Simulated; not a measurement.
## Y2N monolayer: heat capacity C_V against temperature, fitted and tested on a withheld row

System: Y2N monolayer, 1 N and 2 Y in the cell. Cell as run: a = 3.369, b = 3.369, c = 28.600 Å, angles 90.0, 90.0, 120.0°, 3 atoms. From the study “Lattice dynamics of Y2N monolayer”.

Method: DFT LDA, scalar-relativistic, plane waves, PAW; PAW set soft_1. Settings shared by all rows: cutoff 420 eV, 18×18×1 k-mesh, 6×6×1 q-mesh, Methfessel-Paxton occupations, smearing width 0.2 eV, PAW set soft 1. Values taken over the cell's volume include its vacuum. The program's warnings: eigensolver not converged and symmetry narrowed by fft grid. The phonon runs are without spin polarisation, although the cell has an odd electron count. In a sheet or slab the interpolated bending branch near Γ is rough, since the rotational sum rule isn't imposed. A phonon run warned that its eigensolver left some bands unconverged in a pass. The starting cell was built on a prototype and not taken from a measurement. These are harmonic frequencies at zero temperature: anharmonic shifts, linewidths and thermal expansion are left out.

Harmonic thermodynamic functions per atom, from the density of states. Interpolated from a 6×6×1 q mesh.

Computed values, one withheld:

| temperature (K) | heat capacity C_V (J/mol-atom/K) |
| --- | --- |
| 0 | 0.00 |
| 100 | 12.30 |
| 200 | 19.21 |
| 300 | 21.93 |
| 400 | 23.13 |
| 500 | 23.74 |
| 600 | ? |
| 700 | 24.30 |
| 800 | 24.45 |
| 900 | 24.55 |
| 1000 | 24.62 |

Q: Choose a law, fit it, and give the withheld heat capacity C_V (temperature = 600 K).

**Law.** At high temperature the harmonic heat capacity approaches 3R as C_V = 3R (1 − Θ²/20T² + b/T⁴), a parabola in 1/T², with Θ the second-moment Debye temperature. Only rows above 0.85 × 3R are used. In symbols, C_V = c0 + c1 w + c2 w², w = 10⁴/T², with heat capacity C_V in J/mol-atom/K.

**Fit.** Least squares on 7 rows gives c0 = 24.9259, c1 = -31.1204 and c2 = 37.4614.

```
temperature (K)         w  computed     fit  computed − fit
            300   0.11111     21.93  21.931          -0.001
            400    0.0625     23.13  23.127           0.003
            500      0.04     23.74  23.741          -0.001
            700  0.020408     24.30  24.306          -0.006
            800  0.015625     24.45  24.449           0.001
            900  0.012346     24.55  24.547           0.003
           1000      0.01     24.62  24.618           0.002
```

The intercept, 24.93, stands against 3R = 24.94 J/(mol K). From the linear term, Θ = √(−20 × 10⁴ c1 / c0) = 500 K.

**Prediction.** At temperature = 600 K, w = 0.027778, so the law predicts 24.090 J/mol-atom/K. The computed value is 24.09 J/mol-atom/K, within one unit of its last digit of the prediction. The row lies between fitted rows, so this is an interpolation. The miss is of the size of the rounding of the printed values.

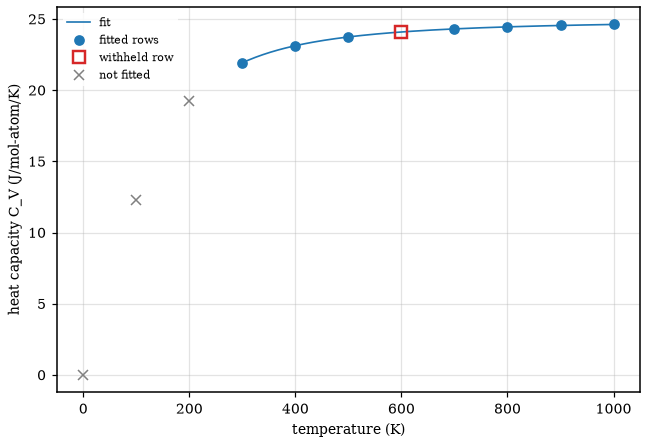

The rows, the fitted law and the withheld row.

Run time: 26 min on 4 threads of Arm Neoverse V1, shared host (DFPT phonons, LDA, Y2N, 3 atoms, k-mesh 18×18×1, cutoff 420 eV, q-mesh 6×6×1).

[Logs are printed without paths, hosts, clocks, repeated set-up lines and the standing remarks that a program may print on its own settings, such as how far it seeks lower states.]

[Hosts, paths, dates, database ids (printed as entryN), source tags and the programs' standing remarks are cut or masked in the printed files.]
